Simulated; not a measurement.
## Electronic structure of H5NSi in real space

Input file:

```
crystal:
  periodic: [false, false, false]
  atoms:
    - {symbol: Si, position_ang: [-0.105165, -0.166409, 0.629190]}
    - {symbol: H, position_ang: [0.346616, -1.557444, 0.890767]}
    - {symbol: N, position_ang: [0.056633, 0.133422, -1.056848]}
    - {symbol: H, position_ang: [-1.539072, -0.009388, 0.985189]}
    - {symbol: H, position_ang: [0.677264, 0.731778, 1.531084]}
    - {symbol: H, position_ang: [0.921418, -0.091503, -1.521870]}
    - {symbol: H, position_ang: [-0.357692, 0.959544, -1.457512]}
basis:
  gaussian: {orbitals: def2-TZVPP}
hamiltonian: {xc: pbe0, dispersion: d4}
output: {orbitals: {seedname: orbitals}}
```

Run with:

```sh
dft run in.yaml --threads 2 --pin off --events-out ev --progress --plain --max-ram 4352MiB
```

The product side of a reaction path; geometry: PBE0-D4/def2-TZVP.

These are results of RKS PBE0-D4/def2-TZVPP, not measurements.

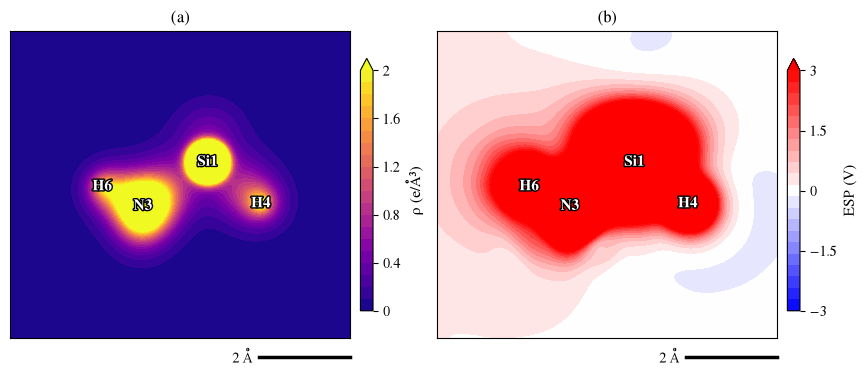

Figure 1. (a) total electron density; (b) electrostatic potential on the plane of atoms N3, Si1 and H4.

### Interpret the plot.

The plane passes through Si, N and H nuclei. Si–N (1.72 Å): ρ at the midpoint is about 1.1 e/Å³. N–H (1.01 Å): ρ is about 2.9 e/Å³ halfway. Si–H (1.49 Å): ρ at the midpoint is about 0.81 e/Å³. The potential has no marked negative region in this plane.

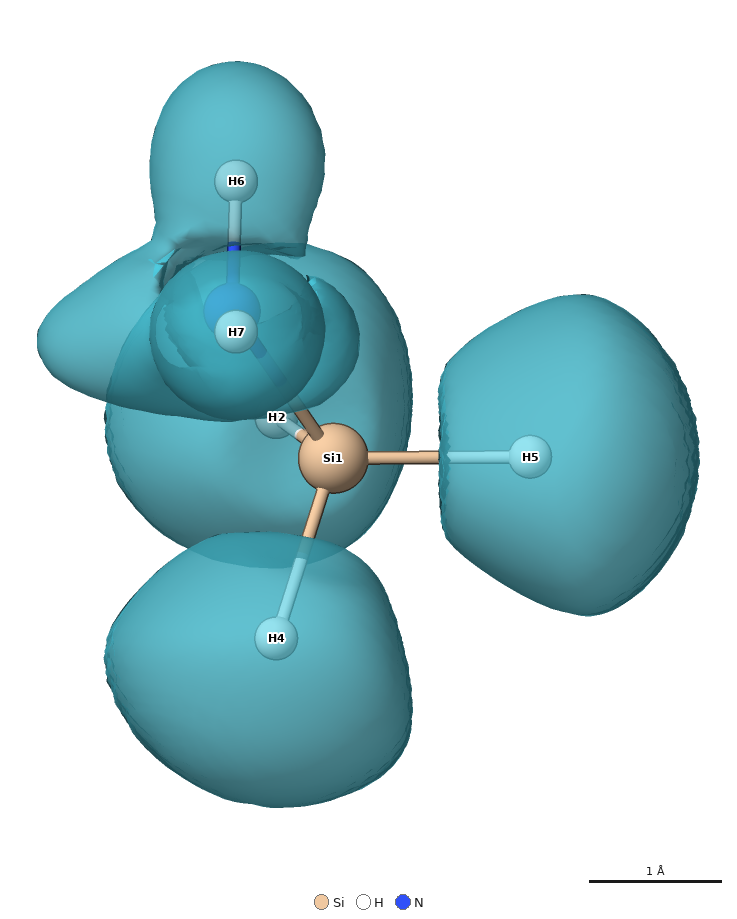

Figure 2. Isosurface of the ELF at 0.8 (cyan), seen at an oblique angle. Core shells and regions of very low density are left out.

### Identify the bonds, lone pairs and shells in this picture.

At this value the surface marks out three regions around hydrogen nuclei and one joined region spread over several atoms (H, N), in which their bonds and any lone pairs are merged. Along the contacts the grid gives the following. Si–N (1.72 Å): the ELF peaks at about 0.90 between the atoms; a shared but strongly polarised pair. N–H (1.01 Å): the ELF climbs to about 1 towards the hydrogen, as it does in any bond to H: a covalent bond by its length.

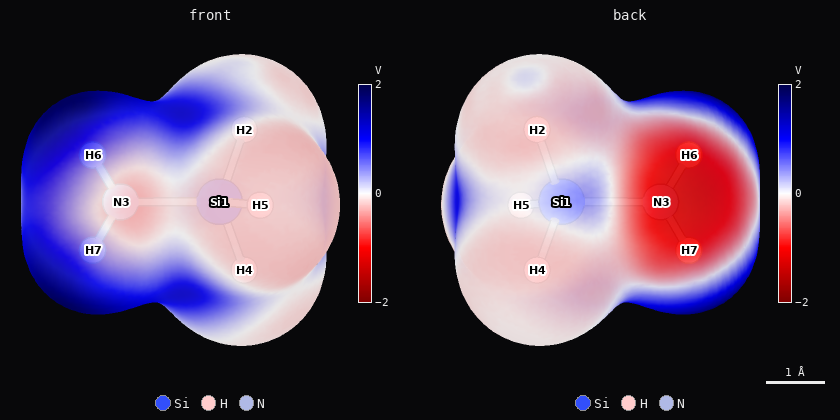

Figure 3. The electrostatic potential painted on the density surface at 0.002 e/bohr³, seen from the front and from behind; red is negative and blue positive.

### Describe the electrostatic potential map.

The most negative region (about −1.3 V) lies over N3, the most positive (about +1.9 V) over H6 and H7. N3 is a likely acceptor of a hydrogen bond.

The PBE0-D4/def2-TZVPP run behind this (7 atoms in its input) took 1 s of wall time on 2 threads of Arm Neoverse V2. The host was shared, so the time is rough. The program was a development build.
